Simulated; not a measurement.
GaH3OF: geometry relaxation (part 1 of 2)

System: GaH3OF, multiplicity 2.
Method: UKS B3LYP/def2-SVP.

The input holds or restrains some coordinates. It belongs to a series of runs on one base structure; here: pulled along the bonds that form and break, towards end A.

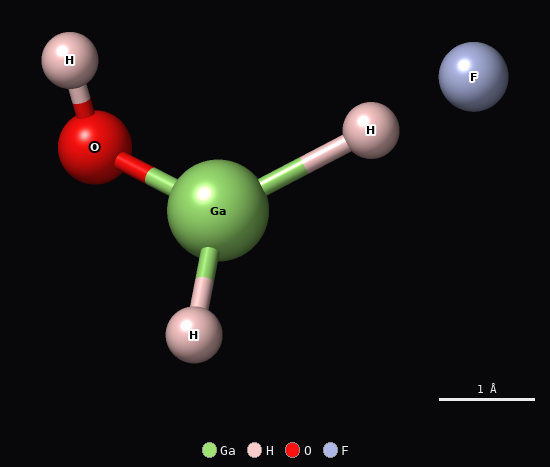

*The input geometry (ball-and-stick view, seen at a tilt). Sticks mark near contacts.*

**Input file**
```yaml
crystal:
  periodic: [false, false, false]
  atoms:
    - { symbol: Ga, position_ang: [0.0, 0.0, 0.0] }
    - { symbol: H, position_ang: [0.0, 0.0, 1.82] }
    - { symbol: H, position_ang: [1.3596, 0.0, -0.785] }
    - { symbol: O, position_ang: [-1.5501, 0.0, -0.895] }
    - { symbol: H, position_ang: [-2.0598, -0.8467, -0.6865] }
    - { symbol: F, position_ang: [0.0, 0.0, 3.04] }
magnetization:
  spin_polarized: true
  initial_magnetization: 1
basis:
  gaussian: { orbitals: def2-SVP }
hamiltonian:
  xc: b3lyp
relax:
  f_tol: 0.15
  max_steps: 25
  restrain:
    - { distance: [1, 5], at: 2.12, k: 30.0 }
    - { distance: [0, 1], at: 1.57, k: 30.0 }
output:
  orbitals: {}
```

Launch command:
```bash
dft run input.yaml --threads 2 --pin off --max-ram 3072MiB --backend cpu --events-out ev --progress --plain --runs-dir out
```

**Output**
```
The last accepted step is kept in [file] (removed where the run ends without a failure and the disk answers)
Engine: dft, aarch64-unknown-linux-gnu
Functional definition: B3LYP
  parameter a0 = 0.2
  parameter ax = 0.72
  parameter ac = 0.81
  exchange = (1 - a0 - ax)*slater_x + ax*b88_x + a0*exact_x
  correlation = (1 - ac)*vwn_rpa_c + ac*lyp_c
786 factors; integrals over basis functions are off by at most 3.9e-4 eV
mean field evaluation 1: about -57172.2781 eV, gradient 4.7e1 eV
mean field evaluation 2: about -57112.9317 eV, gradient 1.2e2 eV
mean field evaluation 4: about -57179.4160 eV, gradient 1.2e1 eV
mean field evaluation 8: about -57179.8935 eV, gradient 2.4e-1 eV
mean field evaluation 16: about -57179.8939 eV, gradient 1.3e-4 eV
mean field -57179.89391380 eV, -2101.3223434079 hartree, gradient 4.6e-5 eV, S^2 0.756667; 0 other end points of the search recorded, 0 dependent functions left out
the calculation of the forces begins
reference -57179.89413189 eV, -2101.3223514227 hartree; 26, 25 occupied and 49, 50 virtual orbitals, 786 factors
relax step   1: F+E_penalty+E_count = -57179.89391380 eV  Δ(F+E_penalty+E_count) = +0.000e0 eV  max|allowed force component| = 3.262e0 eV/Å  E_restraint = 13.08750000 eV  max|allowed force component, restraints' pulls added| = 3.124e1 eV/Å  Δτ_max = 0.0000 Å  (30 SCF iters, accepted)
  distance H 1 - F 5 = 1.2200 Å
  distance Ga 0 - H 1 = 1.8200 Å
these checks for a lower state are left out or cut short: starts, cluster_reference, orbital_swaps, neighbouring_geometries, increment
786 factors; integrals over basis functions are off by at most 6.0e-4 eV
mean field -57179.14798833 eV, -2101.2949311526 hartree, gradient 1.5e-5 eV, S^2 0.757031; 0 other end points of the search recorded, 0 dependent functions left out
[... from here on the field's lines of each further geometry are left out, up to the last ...]
relax step   2: F+E_penalty+E_count = -57179.14798833 eV  Δ(F+E_penalty+E_count) = +7.459e-1 eV  max|allowed force component| = 1.420e0 eV/Å  E_restraint = 4.07464683 eV  max|allowed force component, restraints' pulls added| = 1.541e1 eV/Å  Δτ_max = 0.1985 Å  (44 SCF iters, accepted)
relax step   3: F+E_penalty+E_count = -57178.78412489 eV  Δ(F+E_penalty+E_count) = +3.639e-1 eV  max|allowed force component| = 1.884e0 eV/Å  E_restraint = 0.54483375 eV  max|allowed force component, restraints' pulls added| = 4.753e0 eV/Å  Δτ_max = 0.1949 Å  (63 SCF iters, accepted)
relax step   4: F+E_penalty+E_count = -57178.73868039 eV  Δ(F+E_penalty+E_count) = +4.544e-2 eV  max|allowed force component| = 1.624e0 eV/Å  E_restraint = 0.00530662 eV  max|allowed force component, restraints' pulls added| = 1.624e0 eV/Å  Δτ_max = 0.1915 Å  (67 SCF iters, accepted)
relax step   5: F+E_penalty+E_count = -57178.87952310 eV  Δ(F+E_penalty+E_count) = -1.408e-1 eV  max|allowed force component| = 7.005e-1 eV/Å  E_restraint = 0.00613477 eV  max|allowed force component, restraints' pulls added| = 3.240e-1 eV/Å  Δτ_max = 0.2000 Å  (62 SCF iters, accepted)
relax step   6: F+E_penalty+E_count = -57178.90120127 eV  Δ(F+E_penalty+E_count) = -2.168e-2 eV  max|allowed force component| = 6.831e-1 eV/Å  E_restraint = 0.00487863 eV  max|allowed force component, restraints' pulls added| = 2.207e-1 eV/Å  Δτ_max = 0.2000 Å  (63 SCF iters, accepted)
relax step   7: F+E_penalty+E_count = -57178.89200178 eV  Δ(F+E_penalty+E_count) = +9.199e-3 eV  max|allowed force component| = 5.588e-1 eV/Å  E_restraint = 0.02116222 eV  max|allowed force component, restraints' pulls added| = 1.466e0 eV/Å  Δτ_max = 0.1912 Å  (66 SCF iters, rejected (line search))
relax step   8: F+E_penalty+E_count = -57178.91045136 eV  Δ(F+E_penalty+E_count) = -9.250e-3 eV  max|allowed force component| = 6.740e-1 eV/Å  E_restraint = 0.00407150 eV  max|allowed force component, restraints' pulls added| = 1.568e-1 eV/Å  Δτ_max = 0.0956 Å  (61 SCF iters, accepted)
relax step   9: F+E_penalty+E_count = -57178.91874545 eV  Δ(F+E_penalty+E_count) = -8.294e-3 eV  max|allowed force component| = 6.309e-1 eV/Å  E_restraint = 0.00221069 eV  max|allowed force component, restraints' pulls added| = 3.797e-1 eV/Å  Δτ_max = 0.0975 Å  (98 SCF iters, accepted)
relax step  10: F+E_penalty+E_count = -57178.94143014 eV  Δ(F+E_penalty+E_count) = -2.268e-2 eV  max|allowed force component| = 6.039e-1 eV/Å  E_restraint = 0.00170927 eV  max|allowed force component, restraints' pulls added| = 5.647e-1 eV/Å  Δτ_max = 0.1468 Å  (65 SCF iters, accepted)
relax step  11: F+E_penalty+E_count = -57178.95458896 eV  Δ(F+E_penalty+E_count) = -1.316e-2 eV  max|allowed force component| = 6.208e-1 eV/Å  E_restraint = 0.00175287 eV  max|allowed force component, restraints' pulls added| = 4.749e-1 eV/Å  Δτ_max = 0.0489 Å  (60 SCF iters, accepted)
relax step  12: F+E_penalty+E_count = -57178.99380661 eV  Δ(F+E_penalty+E_count) = -3.922e-2 eV  max|allowed force component| = 7.078e-1 eV/Å  E_restraint = 0.01756970 eV  max|allowed force component, restraints' pulls added| = 1.056e0 eV/Å  Δτ_max = 0.1953 Å  (67 SCF iters, accepted)
relax step  13: F+E_penalty+E_count = -57179.11660528 eV  Δ(F+E_penalty+E_count) = -1.228e-1 eV  max|allowed force component| = 7.914e-1 eV/Å  E_restraint = 0.02797883 eV  max|allowed force component, restraints' pulls added| = 6.881e-1 eV/Å  Δτ_max = 0.1950 Å  (50 SCF iters, accepted)
relax step  14: F+E_penalty+E_count = -57179.19792440 eV  Δ(F+E_penalty+E_count) = -8.132e-2 eV  max|allowed force component| = 9.144e-1 eV/Å  E_restraint = 0.01532270 eV  max|allowed force component, restraints' pulls added| = 1.267e0 eV/Å  Δτ_max = 0.1993 Å  (50 SCF iters, accepted)
relax step  15: F+E_penalty+E_count = -57179.39746510 eV  Δ(F+E_penalty+E_count) = -1.995e-1 eV  max|allowed force component| = 1.257e0 eV/Å  E_restraint = 0.00630178 eV  max|allowed force component, restraints' pulls added| = 1.292e0 eV/Å  Δτ_max = 0.1943 Å  (46 SCF iters, accepted)
relax step  16: F+E_penalty+E_count = -57179.73769265 eV  Δ(F+E_penalty+E_count) = -3.402e-1 eV  max|allowed force component| = 1.735e0 eV/Å  E_restraint = 0.01579482 eV  max|allowed force component, restraints' pulls added| = 1.513e0 eV/Å  Δτ_max = 0.1949 Å  (43 SCF iters, accepted)
relax step  17: F+E_penalty+E_count = -57180.31647467 eV  Δ(F+E_penalty+E_count) = -5.788e-1 eV  max|allowed force component| = 1.727e0 eV/Å  E_restraint = 0.07551181 eV  max|allowed force component, restraints' pulls added| = 1.502e0 eV/Å  Δτ_max = 0.1949 Å  (43 SCF iters, accepted)
relax step  18: F+E_penalty+E_count = -57180.33013943 eV  Δ(F+E_penalty+E_count) = -1.366e-2 eV  max|allowed force component| = 4.042e0 eV/Å  E_restraint = 0.20605725 eV  max|allowed force component, restraints' pulls added| = 3.719e0 eV/Å  Δτ_max = 0.1953 Å  (42 SCF iters, rejected (line search))
relax step  19: F+E_penalty+E_count = -57180.48848533 eV  Δ(F+E_penalty+E_count) = -1.720e-1 eV  max|allowed force component| = 1.504e0 eV/Å  E_restraint = 0.02018703 eV  max|allowed force component, restraints' pulls added| = 1.085e0 eV/Å  Δτ_max = 0.0951 Å  (37 SCF iters, accepted)
relax step  20: F+E_penalty+E_count = -57180.56951552 eV  Δ(F+E_penalty+E_count) = -8.103e-2 eV  max|allowed force component| = 1.257e0 eV/Å  E_restraint = 0.01757027 eV  max|allowed force component, restraints' pulls added| = 5.241e-1 eV/Å  Δτ_max = 0.1000 Å  (35 SCF iters, accepted)
relax step  21: F+E_penalty+E_count = -57180.63182812 eV  Δ(F+E_penalty+E_count) = -6.231e-2 eV  max|allowed force component| = 1.332e0 eV/Å  E_restraint = 0.02055619 eV  max|allowed force component, restraints' pulls added| = 5.712e-1 eV/Å  Δτ_max = 0.1497 Å  (33 SCF iters, accepted)
relax step  22: F+E_penalty+E_count = -57180.63920223 eV  Δ(F+E_penalty+E_count) = -7.374e-3 eV  max|allowed force component| = 1.350e0 eV/Å  E_restraint = 0.02060186 eV  max|allowed force component, restraints' pulls added| = 2.546e-1 eV/Å  Δτ_max = 0.0400 Å  (36 SCF iters, accepted)
relax step  23: F+E_penalty+E_count = -57180.65166227 eV  Δ(F+E_penalty+E_count) = -1.246e-2 eV  max|allowed force component| = 1.309e0 eV/Å  E_restraint = 0.02763753 eV  max|allowed force component, restraints' pulls added| = 4.007e-1 eV/Å  Δτ_max = 0.0645 Å  (34 SCF iters, accepted)
the calculation of the forces begins
reference -57180.64990753 eV, -2101.3501256652 hartree; 26, 25 occupied and 49, 50 virtual orbitals, 786 factors
relax step  24: F+E_penalty+E_count = -57180.64968381 eV  Δ(F+E_penalty+E_count) = +1.978e-3 eV  max|allowed force component| = 1.315e0 eV/Å  E_restraint = 0.02285276 eV  max|allowed force component, restraints' pulls added| = 7.370e-2 eV/Å  Δτ_max = 0.0174 Å  (32 SCF iters, accepted)
  distance H 1 - F 5 = 2.1327 Å
  distance Ga 0 - H 1 = 1.6069 Å
786 factors; integrals over basis functions are off by at most 7.2e-4 eV
mean field evaluation 224: about -57178.3124 eV, gradient 2.4e1 eV
```

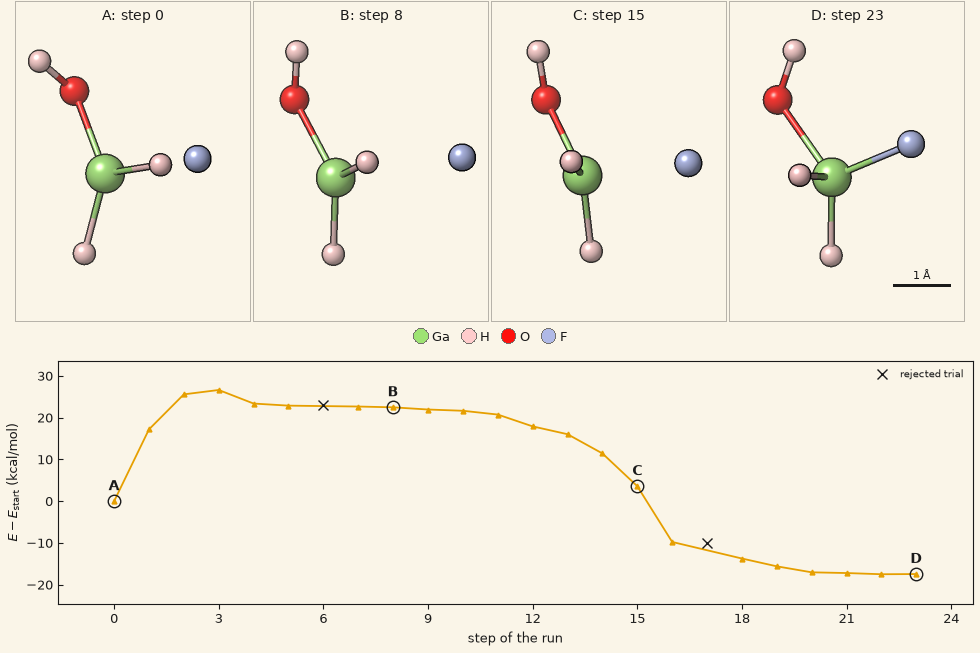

*Frames of the restrained relaxation (ball-and-stick view, seen at a tilt) above the curves, on which the letters mark them (the first geometry is step 0 here and step 1 in the log).*

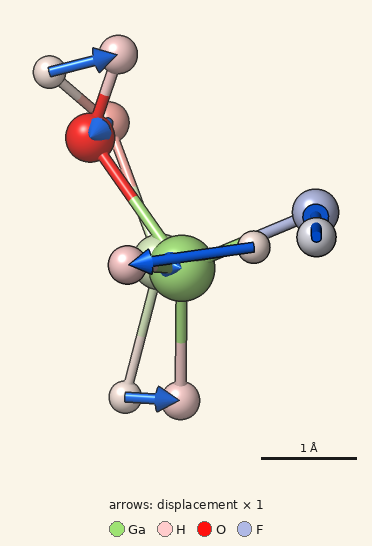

*Start (faint) and end (solid) with the displacements as blue arrows, at true length (ball-and-stick view, seen at a tilt). The two geometries are laid on each other by the best rigid fit.*

Over 23 geometry steps the energy falls by 17.4 kcal/mol. The largest force component goes from 3.3 to 1.3 eV/Å. The line search rejected the trial steps at points 6, 17 (counted from 0) and went back. The largest move after the best rigid fit is that of H2, 1.37 Å. Largest moves by element: H 1.37 Å, F 1.35 Å, O 0.52 Å, Ga 0.37 Å. Among the contacts that change: Ga1–F6 3.040 → 1.789 Å, Ga1–H2 1.820 → 1.607 Å, O4–H5 1.010 → 0.969 Å, Ga1–O4 1.790 → 1.816 Å. New bonds form: Ga1–F6 (3.04 → 1.79 Å). Among the angles that change: H2–Ga1–O4 120.0° → 98.7°, Ga1–O4–H5 109.5° → 114.0°, H2–Ga1–H3 120.0° → 115.8°. (Atoms are counted from 1 in the order of the input.)

```
mean field -57180.64968381 eV, -2101.3501174437 hartree, gradient 5.8e-5 eV, S^2 0.757487; 1 other end points of the search recorded, 0 dependent functions left out
the calculation of the forces begins
reference -57180.64990753 eV, -2101.3501256652 hartree; 26, 25 occupied and 49, 50 virtual orbitals, 786 factors
Total energy: -57180.64990753 eV, -2101.3501256652 hartree
Atom 0 at     0.102400     0.024183     0.378541 Å, force    -0.061121     0.934849    -0.616354 eV/Å
Atom 1 at     0.109187    -1.353760     1.205238 Å, force     0.098498    -1.314774     0.423765 eV/Å
Atom 2 at     1.454763     0.424851    -0.280645 Å, force     0.000172     0.001491     0.005917 eV/Å
Atom 3 at    -1.359364    -0.282859    -0.654777 Å, force     0.073704     0.019308     0.032199 eV/Å
Atom 4 at    -2.200262    -0.219051    -0.177794 Å, force    -0.023484    -0.000286     0.010280 eV/Å
Atom 5 at    -0.357024     0.559937     2.022937 Å, force    -0.087769     0.359412     0.144194 eV/Å
Dipole moment:    -0.030969    -0.130736    -0.107886 e Å
```

**Trajectory as extended XYZ (Å, eV, eV/Å), 24 frames, from step=1 to step=24**
```
6
Properties=species:S:1:pos:R:3:forces:R:3 step=1 energy=-57179.89391
Ga    0.0000    0.0000    0.0000    0.1383   0.0020   0.0792
H     0.0000    0.0000    1.8200   -0.0545   0.0076   3.2625
H     1.3596    0.0000   -0.7850    0.2089   0.1169  -0.1238
O    -1.5501    0.0000   -0.8950   -0.9049  -1.7680   0.2977
H    -2.0598   -0.8467   -0.6865    0.6089   1.6580  -0.3730
F     0.0000    0.0000    3.0400    0.0033  -0.0166  -3.1426
6
Properties=species:S:1:pos:R:3:forces:R:3 step=2 energy=-57179.14799
Ga    0.0071   -0.0109    0.0103    0.2659   0.0374  -0.3356
H    -0.0080   -0.0008    1.6217   -0.0991  -0.0215   1.4201
H     1.3728    0.0209   -0.7864   -0.1503   0.1059   0.0742
O    -1.5356   -0.0367   -0.9093   -0.1580  -0.8985   0.2930
H    -2.0853   -0.8155   -0.6649    0.1490   0.7899  -0.1637
F    -0.0013   -0.0038    3.2221   -0.0074  -0.0131  -1.2880
6
Properties=species:S:1:pos:R:3:forces:R:3 step=3 energy=-57178.78412
Ga    0.0186   -0.0096   -0.0352    0.1172  -0.0089  -0.8214
H    -0.0140   -0.0009    1.4796   -0.1277  -0.0225   1.8837
H     1.3729    0.0242   -0.7901    0.1269   0.1249  -0.2468
O    -1.5388   -0.0498   -0.9126    0.1239  -0.2963  -0.1466
H    -2.0901   -0.8057   -0.6653   -0.2353   0.2115   0.0530
F     0.0010   -0.0050    3.4170   -0.0048  -0.0087  -0.7219
6
Properties=species:S:1:pos:R:3:forces:R:3 step=4 energy=-57178.73868
Ga    0.0461   -0.0232   -0.0889    0.1536   0.0217  -0.2529
H    -0.0573   -0.0071    1.4778   -0.0817  -0.0448   0.7873
H     1.4005    0.0834   -0.8654   -0.0601   0.0889  -0.0374
O    -1.4630   -0.1590   -1.0504   -1.5802  -1.6238   1.2921
H    -2.1733   -0.7164   -0.5577    1.5808   1.5611  -1.2191
F    -0.0033   -0.0244    3.5782   -0.0124  -0.0031  -0.5701
6
Properties=species:S:1:pos:R:3:forces:R:3 step=5 energy=-57178.87952
Ga    0.0962   -0.0803   -0.0615   -0.3136   0.0513  -0.1697
H    -0.0408   -0.0831    1.5065    0.0225  -0.0189   0.7005
H     1.3632    0.1895   -0.9242    0.0407  -0.0235   0.0090
O    -1.3970   -0.3401   -1.0119   -0.0446  -0.0674  -0.0670
H    -2.2588   -0.5465   -0.6195    0.2985   0.0820   0.0908
F    -0.0131    0.0137    3.6042   -0.0035  -0.0235  -0.5636
```

A run of the B3LYP/def2-SVP relaxation behind this (6 atoms in its input) took 78 s (wall time) on 2 threads of Arm Neoverse V1, with a peak memory of 0.21 GiB. The host was shared with other jobs. The program was a development build.
